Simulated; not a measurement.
The fermium ion Fm²⁺ in the configuration [Rn] 5f12 (open shells shared over both j by 2j + 1). All runs are Dirac and spherical, computed with the in-house radial solver. Wanted, and plotted below: the eigenvalue (eV) of the 5f5/2 orbital by 5 methods.

The deepest is LDA (Perdew-Wang) (−20.87) and the shallowest exchange-only PBE (−19.37), a spread of 1.50 eV. In order (eV): LDA (Perdew-Wang) (−20.87), Wu-Cohen GGA (−20.62), XLYP (−20.48), BLYP (−20.44), exchange-only PBE (−19.37).

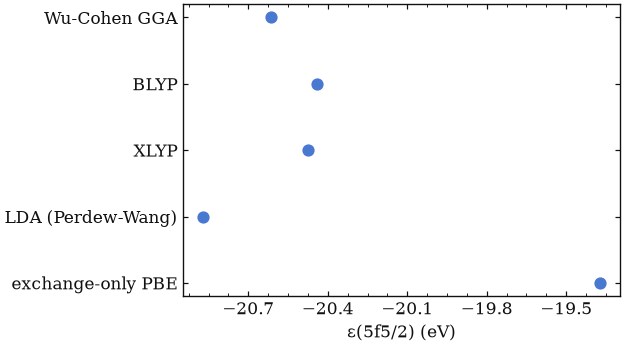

Run times: 5 timed runs behind this took 0.21 to 0.22 s of wall time each (median 0.22 s), on one thread (processor not recorded).
